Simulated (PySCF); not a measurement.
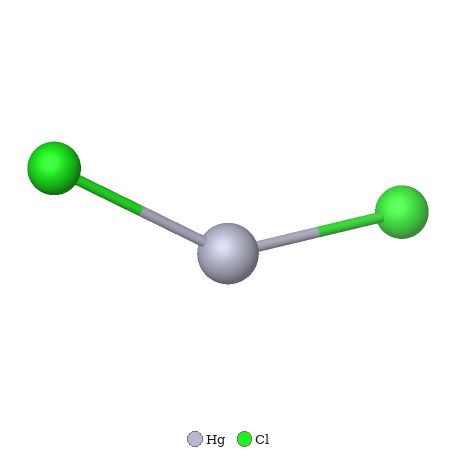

Rendered structure (ball-and-stick style). Every bond is drawn as one stick, whatever its order.

The species has charge −1 and is a spin doublet. The geometry was computed by an optimisation with PBE0/def2-SVPD with core potentials.

Description:

Formula HgCl2(-). This geometry has C2v symmetry. It is an open-shell species. Coordination: 1 Hg bent.

The parts below concern this one geometry. Atoms keep their numbers from picture to picture.

**Geometry**

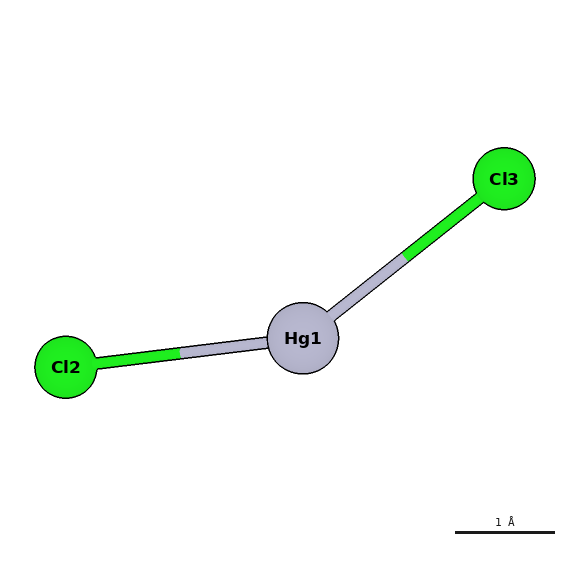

Which atoms are bonded, and how long are the bonds?

```json
{"bond": "Hg1–Cl2", "length (Å)": "2.634"}
{"bond": "Hg1–Cl3", "length (Å)": "2.634"}
```

**Electronic properties**

Level of theory: UKS-based PBE0, Hg def2-SVPD with ECP60, Cl def2-SVPD; scalar-relativistic core potentials; density fitting (PySCF 2.14.0).

What is the HOMO energy (Kohn–Sham orbital)?

Answer. −1.36 eV.

What is the ⟨S²⟩ of the determinant?

Answer. 0.754.

Give the mean static polarisability at this level.

Answer. 95.2 bohr³.

What is the harmonic zero-point energy?

Answer. 2.5 kJ/mol.

**Spin distribution**

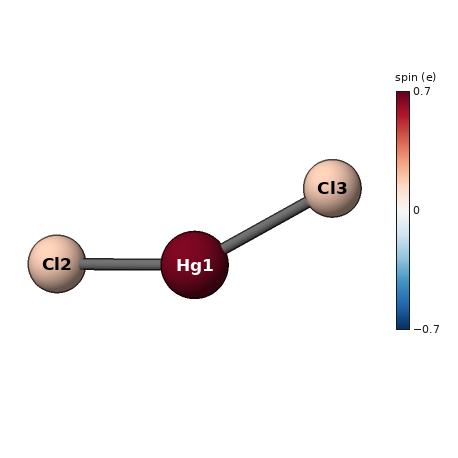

Atoms are coloured by their Mulliken spin populations. Method: UKS-based PBE0, Hg def2-SVPD with ECP60, Cl def2-SVPD; scalar-relativistic core potentials; density fitting (PySCF 2.14.0).

Give the Mulliken spin populations atom by atom.

```csv
atom,value (e)
Hg1,0.66
Cl2,0.17
Cl3,0.17
```

**Charges**

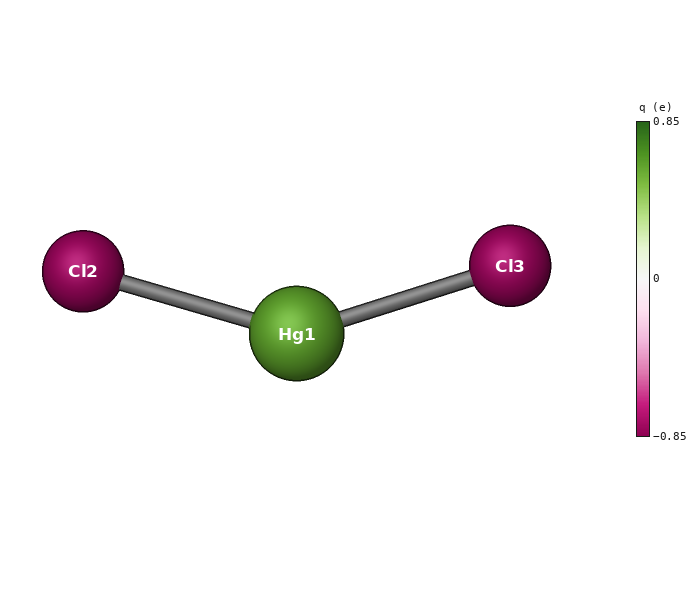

Atoms are coloured by their atomic polar tensor charges. Properties computed with UKS-based PBE0, Hg def2-SVPD with ECP60, Cl def2-SVPD; scalar-relativistic core potentials; density fitting (PySCF 2.14.0).

List the atomic polar tensor charges.

```json
{"atom": "Hg1", "value (e)": "0.62"}
{"atom": "Cl2", "value (e)": "−0.81"}
{"atom": "Cl3", "value (e)": "−0.81"}
```

Mulliken values depend strongly on the basis set.

Run time: the PySCF run behind this (3 atoms in its input) needed 18 s (wall time) on 4 threads (processor not recorded).
